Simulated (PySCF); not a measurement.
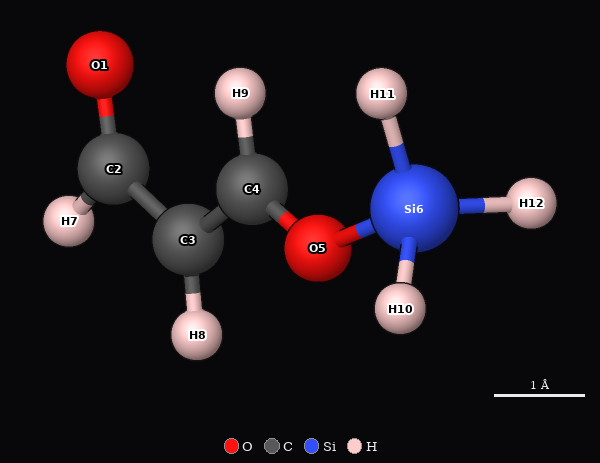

**Figure 1.** The starting structure (ball-and-stick view, seen at a tilt; atoms are numbered from 1 in the order of the input). Bond lengths as drawn: C–C 1.38 to 1.44 Å, C–H 1.08 to 1.10 Å, C–O 1.18 to 1.29 Å, H–Si 1.46 to 1.47 Å and O–Si 1.65 Å.

# C$_{3}$H$_{6}$O$_{2}$Si: geometry relaxation

System: C$_{3}$H$_{6}$O$_{2}$Si.
Method: PBE0-D3(BJ)/def2-SVP geometry optimisation, gas phase (PySCF 2.14.0).

It belongs to a series of runs on one base structure; here: H on C replaced by CHO.

Input
```
{"job": {"xc": "PBE0", "basis": "def2-SVP", "d3": "d3bj", "grid": 1, "shake": 0.01, "kind": "geom"}, "charge": 0, "multiplicity": 1}
O     -2.906430     0.384630    -0.837360
C     -2.517860    -0.669680    -0.479500
C     -1.177650    -0.946540    -0.045720
C     -0.208440     0.038760    -0.007730
O      0.996940    -0.140180     0.400600
Si     2.355210     0.789240     0.358380
H     -3.170290    -1.550010    -0.455630
H     -0.892370    -1.943570     0.259700
H     -0.530260     1.041150    -0.301140
H      3.024110     0.316050     1.575420
H      2.010990     2.203110     0.398600
H      3.055740     0.448750    -0.874640
```

The first line tells a small driver script what to run in PySCF; the rest is the geometry in Å.

Run as:
```bash
OMP_NUM_THREADS=1 python <driver script> task.json out
```

Output
```
step   0  E = -557.14041484  max force = 0.066862
step   1  E = -557.14934771  max force = 0.015917
step   2  E = -557.14928742  max force = 0.014394
step   3  E = -557.14997248  max force = 0.007097
step   4  E = -557.15016713  max force = 0.004625
step   5  E = -557.15013977  max force = 0.005171
step   6  E = -557.15037861  max force = 0.003130
step   7  E = -557.15042024  max force = 0.002256
step   8  E = -557.15046083  max force = 0.000881
step   9  E = -557.15047244  max force = 0.000358
optimisation converged
```

Trajectory as extended XYZ (Å, eV, eV/Å), 9 of the 10 frames kept, from step=0 to step=9
```
12
Properties=species:S:1:pos:R:3:forces:R:3 step=0 energy=-15160.56290
O    -2.9064    0.3846   -0.8374   -1.3023   2.9376  -1.0382
C    -2.5179   -0.6697   -0.4795    0.9842  -1.8942   0.6787
C    -1.1777   -0.9465   -0.0457    2.3984   1.0113   0.3660
C    -0.2084    0.0388   -0.0077   -3.4382  -0.9785  -0.5442
O     0.9969   -0.1402    0.4006    0.4684  -1.0209   0.4791
Si    2.3552    0.7892    0.3584    0.6423  -0.0846   0.3180
H    -3.1703   -1.5500   -0.4556   -0.6562  -0.6494  -0.0147
H    -0.8924   -1.9436    0.2597    0.0154  -0.4766   0.1198
H    -0.5303    1.0412   -0.3011    0.0869   0.3617  -0.1448
H     3.0241    0.3160    1.5754    0.4928   0.1231   0.2110
H     2.0110    2.2031    0.3986   -0.1550   0.6978   0.0269
H     3.0557    0.4487   -0.8746    0.4633  -0.0275  -0.4576
12
Properties=species:S:1:pos:R:3:forces:R:3 step=1 energy=-15160.80597
O    -2.8883    0.3712   -1.0081    0.1923  -0.4598   0.1966
C    -2.4856   -0.7201   -0.6488   -0.1813   0.3808  -0.1759
C    -1.1348   -0.9971   -0.1510   -0.3808   0.0950   0.1921
C    -0.2885    0.0247    0.0664    0.8185  -0.1507  -0.1560
O     0.9549   -0.1726    0.5260   -0.2000   0.1123   0.0449
Si    2.3312    0.8124    0.4948   -0.2359  -0.0275  -0.1002
H    -3.1654   -1.6115   -0.6849    0.0612   0.0502  -0.0217
H    -0.8530   -2.0211    0.1061    0.0517   0.0141  -0.0592
H    -0.5817    1.0567   -0.1730   -0.0636  -0.0131   0.0453
H     3.1422    0.4782    1.6913   -0.0550  -0.0336   0.0503
H     1.8990    2.2411    0.5122    0.0107  -0.0010  -0.0107
H     3.1069    0.5091   -0.7408   -0.0178   0.0333  -0.0055
12
Properties=species:S:1:pos:R:3:forces:R:3 step=2 energy=-15160.80433
O    -2.8104    0.4413   -0.9471   -0.1063  -0.1528   0.0237
C    -2.4842   -0.6816   -0.6255    0.1006   0.3038  -0.0936
C    -1.1476   -1.0464   -0.1519    0.3785  -0.3612   0.2493
C    -0.2221   -0.0859    0.0299    0.1004   0.7402   0.0662
O     1.0110   -0.2270    0.5168   -0.3362  -0.5780  -0.1017
Si    2.3136    0.8440    0.4899   -0.0060   0.0460  -0.0193
H    -3.2182   -1.5252   -0.6752    0.0315   0.0021  -0.0089
H    -0.9201   -2.0883    0.0841   -0.0267  -0.0465   0.0031
H    -0.5124    0.9485   -0.2018   -0.0987   0.0449  -0.1069
H     3.1060    0.5649    1.7140   -0.0195  -0.0070   0.0059
H     1.7907    2.2419    0.4851   -0.0066  -0.0093  -0.0132
H     3.1307    0.5847   -0.7280   -0.0109   0.0177  -0.0047
12
Properties=species:S:1:pos:R:3:forces:R:3 step=3 energy=-15160.82297
O    -2.8616    0.4080   -0.9420    0.0989   0.2043  -0.0056
C    -2.4727   -0.6883   -0.6112   -0.1131  -0.3076  -0.0174
C    -1.1277   -1.0206   -0.1390   -0.0318   0.1933  -0.1765
C    -0.2233   -0.0315   -0.0151   -0.1784  -0.0471   0.3649
O     0.9890   -0.2268    0.4871    0.0876  -0.1011  -0.1076
Si    2.3024    0.8253    0.4916    0.1537   0.0973   0.0605
H    -3.1720   -1.5594   -0.6474   -0.0457  -0.0836  -0.0101
H    -0.8700   -2.0532    0.1085   -0.0293   0.0257   0.0381
H    -0.5197    1.0007   -0.2550    0.0420  -0.0156  -0.1076
H     3.0638    0.5026    1.7252    0.0206   0.0228  -0.0195
H     1.7981    2.2295    0.5098   -0.0095  -0.0003  -0.0124
H     3.1306    0.5847   -0.7222    0.0051   0.0120  -0.0068
12
Properties=species:S:1:pos:R:3:forces:R:3 step=4 energy=-15160.82827
O    -2.8290    0.3936   -0.9842   -0.2378   0.0005  -0.0849
C    -2.4746   -0.7114   -0.6383    0.2370   0.2012   0.1059
C    -1.1403   -1.0040   -0.1101   -0.1234  -0.1518   0.0221
C    -0.2447   -0.0103    0.0421   -0.0358  -0.1463  -0.1299
O     0.9805   -0.2225    0.5106    0.0541   0.0243   0.0660
Si    2.3059    0.8213    0.4866    0.0281   0.0581   0.0209
H    -3.1680   -1.5884   -0.7017    0.0085   0.0270  -0.0312
H    -0.8803   -2.0308    0.1573    0.0444  -0.0026   0.0172
H    -0.5244    1.0178   -0.2348    0.0215  -0.0200   0.0260
H     3.1113    0.4879    1.6883    0.0049   0.0045  -0.0045
H     1.8083    2.2273    0.5315   -0.0013   0.0035  -0.0053
H     3.0921    0.5903   -0.7570   -0.0002   0.0017  -0.0023
12
Properties=species:S:1:pos:R:3:forces:R:3 step=6 energy=-15160.83402
O    -2.8121    0.4150   -0.9893    0.0112   0.0058   0.0213
C    -2.4626   -0.6901   -0.6372   -0.0493  -0.0683  -0.0027
C    -1.1426   -1.0273   -0.1001   -0.0051   0.0574   0.0608
C    -0.2333   -0.0464    0.0507    0.1049   0.0298  -0.1609
O     0.9963   -0.2419    0.5172   -0.0277  -0.0736   0.0708
Si    2.2999    0.8326    0.4851    0.0034   0.0423  -0.0012
H    -3.1682   -1.5564   -0.7133   -0.0008   0.0035  -0.0073
H    -0.9079   -2.0590    0.1728   -0.0072   0.0094  -0.0094
H    -0.5065    0.9789   -0.2413   -0.0222   0.0006   0.0276
H     3.1240    0.5193    1.6791   -0.0040  -0.0028   0.0015
H     1.7693    2.2264    0.5320   -0.0016  -0.0015  -0.0009
H     3.0805    0.6198   -0.7654   -0.0015  -0.0025   0.0004
12
Properties=species:S:1:pos:R:3:forces:R:3 step=7 energy=-15160.83516
O    -2.8459    0.3960   -0.9804   -0.0426   0.0314  -0.0139
C    -2.4762   -0.7027   -0.6306    0.0880   0.0707   0.0136
C    -1.1415   -1.0095   -0.1106   -0.0094  -0.0939   0.0332
C    -0.2251   -0.0325    0.0270   -0.1160  -0.0019  -0.0673
O     0.9971   -0.2409    0.5058    0.0182  -0.0227   0.0167
Si    2.3037    0.8303    0.4895    0.0237   0.0309   0.0063
H    -3.1688   -1.5803   -0.6914    0.0108  -0.0058  -0.0015
H    -0.8969   -2.0374    0.1661    0.0133  -0.0174   0.0146
H    -0.4950    0.9953   -0.2593    0.0135   0.0051   0.0016
H     3.1135    0.5074    1.6908    0.0012   0.0033  -0.0018
H     1.7768    2.2254    0.5378   -0.0027  -0.0009  -0.0011
H     3.0952    0.6199   -0.7544    0.0019   0.0013  -0.0004
12
Properties=species:S:1:pos:R:3:forces:R:3 step=8 energy=-15160.83626
O    -2.8228    0.4128   -0.9687   -0.0044   0.0152  -0.0067
C    -2.4679   -0.6930   -0.6250   -0.0011  -0.0301   0.0080
C    -1.1393   -1.0274   -0.1071    0.0195   0.0087  -0.0124
C    -0.2183   -0.0533    0.0164   -0.0375   0.0319   0.0401
O     1.0040   -0.2510    0.5006    0.0121  -0.0453  -0.0143
Si    2.2974    0.8376    0.4889    0.0138   0.0216   0.0010
H    -3.1748   -1.5590   -0.6884   -0.0001  -0.0024  -0.0065
H    -0.9059   -2.0571    0.1735   -0.0061   0.0031   0.0095
H    -0.4898    0.9725   -0.2757    0.0037  -0.0036  -0.0175
H     3.1084    0.5238    1.6917    0.0003   0.0018  -0.0013
H     1.7511    2.2251    0.5377   -0.0018  -0.0006  -0.0005
H     3.0947    0.6401   -0.7535    0.0017  -0.0004   0.0006
12
Properties=species:S:1:pos:R:3:forces:R:3 step=9 energy=-15160.83658
O    -2.8222    0.4073   -0.9768   -0.0011   0.0050   0.0027
C    -2.4669   -0.6963   -0.6263   -0.0020  -0.0184  -0.0018
C    -1.1402   -1.0260   -0.1006   -0.0037   0.0116  -0.0008
C    -0.2196   -0.0512    0.0203   -0.0053   0.0026  -0.0020
O     1.0043   -0.2514    0.5003    0.0096  -0.0138   0.0021
Si    2.2969    0.8391    0.4876    0.0031   0.0125   0.0015
H    -3.1709   -1.5645   -0.6923   -0.0004   0.0001  -0.0005
H    -0.9073   -2.0539    0.1868   -0.0017   0.0027   0.0037
H    -0.4884    0.9730   -0.2799    0.0015  -0.0029  -0.0040
H     3.1136    0.5213    1.6854    0.0003   0.0015  -0.0002
H     1.7485    2.2254    0.5447   -0.0007   0.0003  -0.0010
H     3.0893    0.6482   -0.7589    0.0003  -0.0010   0.0004
```

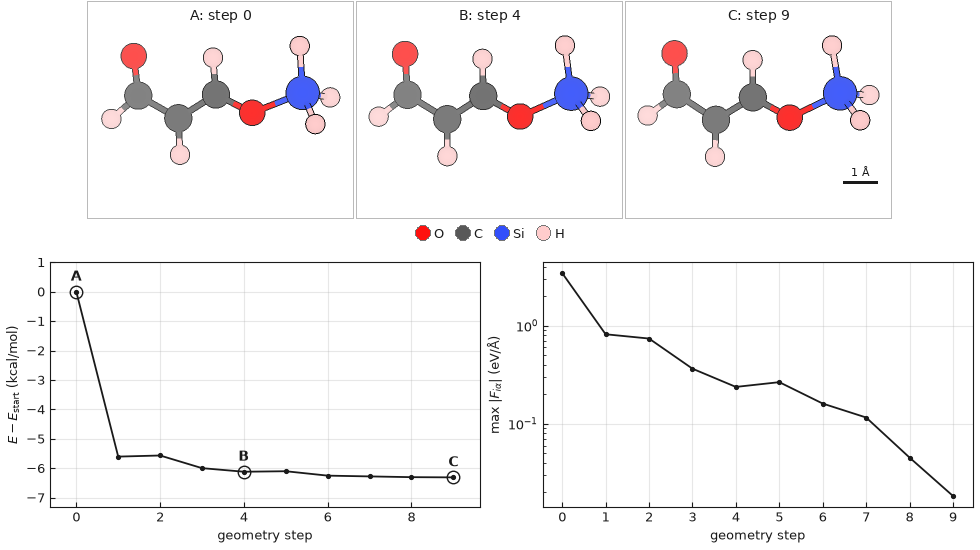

**Figure 2.** Frames of the relaxation (ball-and-stick view, seen at a tilt) above the curves, on which the letters mark them (steps are counted from 0).

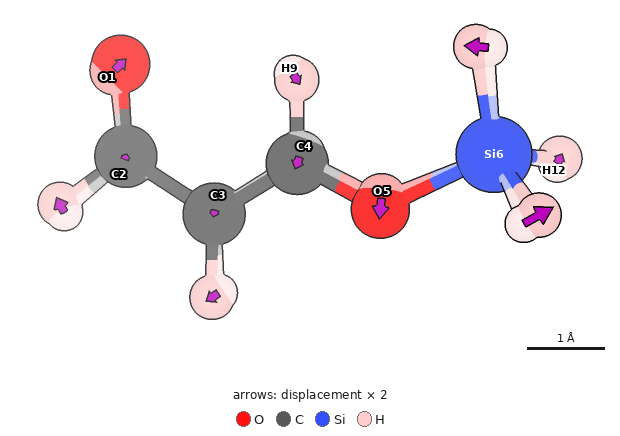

**Figure 3.** Start (faint) and end (solid) with the displacements as pink arrows, magnified 2 times (ball-and-stick view, seen at a tilt). The two geometries are laid on each other by the best rigid fit. After 9 geometry steps the energy has fallen by 6.31 kcal/mol. Largest force component: 3.4 eV/Å at the start, 0.018 eV/Å at the end. The atom that moves furthest after the best rigid fit is H10 (0.23 Å). Largest moves by element: H 0.23 Å, O 0.15 Å, C 0.09 Å, Si 0.02 Å. Distances before and after: O5–Si6 1.646 → 1.691 Å, C4–O5 1.285 → 1.330 Å, C3–C4 1.383 → 1.346 Å, Si6–H11 1.456 → 1.492 Å. Among the angles that change: C4–O5–Si6 133.4° → 127.1°, O5–Si6–H10 100.0° → 106.0°, H10–Si6–H12 114.0° → 110.8°. (Atoms are counted from 1 in the order of the input.)

Summary

| quantity | value |
| --- | --- |
| outcome | converged |
| total energy | −557.150472 hartree |
| dipole moment | 3.32 D |
| point group | C1 |
| hardware | 1 CPU thread, shared host |
| wall time | 42 s |
| peak memory | 0.51 GiB |

Hardware: one thread of Intel Xeon Platinum 8488C. The machine was shared with other jobs.
